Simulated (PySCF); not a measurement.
## Electronic structure of C₄H₅BrOSi (SMILES C=C[SiH2]C(Br)=C=O) in real space

```yaml
atoms:
  - { symbol: C, position_ang: [-1.5448, 1.1434, 0.0165] }
  - { symbol: C, position_ang: [-1.4459, -0.1684, -0.1356] }
  - { symbol: Si, position_ang: [0.0183, -1.2421, 0.3435] }
  - { symbol: C, position_ang: [1.6125, -0.2169, 0.3801] }
  - { symbol: Br, position_ang: [3.1281, -1.1524, 1.0921] }
  - { symbol: C, position_ang: [1.7749, 0.9694, -0.0982] }
  - { symbol: O, position_ang: [1.8256, 2.0472, -0.5334] }
  - { symbol: H, position_ang: [-2.4325, 1.6912, -0.2608] }
  - { symbol: H, position_ang: [-0.7411, 1.7353, 0.4229] }
  - { symbol: H, position_ang: [-2.2963, -0.7000, -0.5443] }
  - { symbol: H, position_ang: [0.2299, -2.3124, -0.6383] }
  - { symbol: H, position_ang: [-0.1274, -1.7948, 1.6943] }
```

Geometry: GFN2-xTB.

These are results of PBE0/def2-SVPD, SCF density, gas phase in PySCF 2.14.0, not measurements.

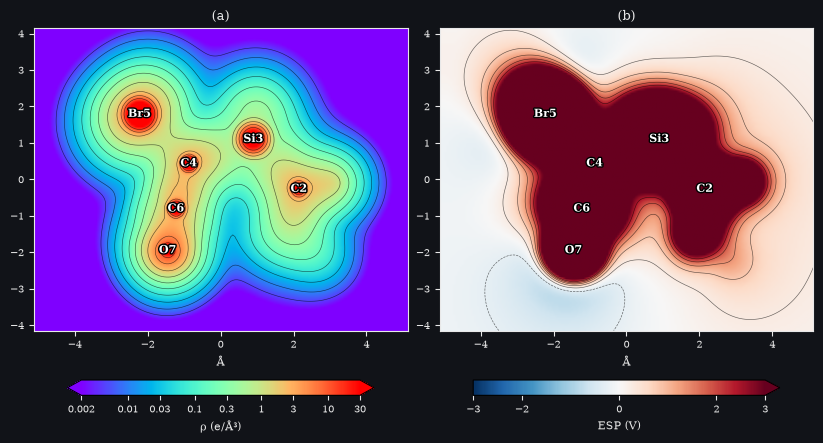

Figure 1. (a) electron density; (b) electrostatic potential on the plane of atoms Br5, C4 and C6.

### Interpret the plot.

The section cuts through C, Si, Br and O sites. C–O (1.16 Å): ρ at the midpoint is about 3.6 e/Å³. C–C (1.29 Å): ρ at the midpoint is about 2.3 e/Å³. C–Si (1.88 Å): the density is about 0.96 e/Å³ at the midpoint. C–Br (1.92 Å): ρ is about 1 e/Å³ halfway. In this plane, outside the dense part of the molecule, the potential is most negative (−0.8 V) near O7.

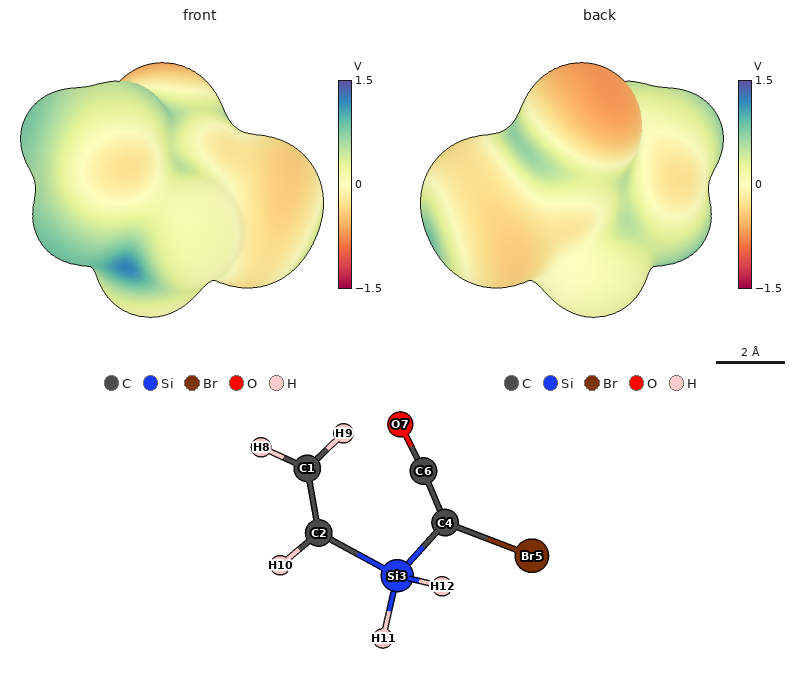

Figure 2. The molecular electrostatic potential painted on the density surface at 0.001 e/bohr³, seen from the front and from behind; the colour scale runs from red (negative) to blue (positive). The bare structure is drawn below in the same view.

### Where is the surface potential most negative and most positive?

The most negative region (about −0.7 V) lies over O7, the most positive (about +1.1 V) over Si3. Br5 shows a σ-hole: about +0.8 V at the tip opposite its bond, against about −0.3 V on its flanks.

### What dipole moment does the calculation give?

Its dipole moment is 1.80 D.

Cost: the TDDFT PBE0/def2-SVPD run behind this (12 atoms in its input) needed 88 s of wall time on one thread of Arm Neoverse V1, with a peak memory of 0.84 GiB. The host was shared, so the time is rough.
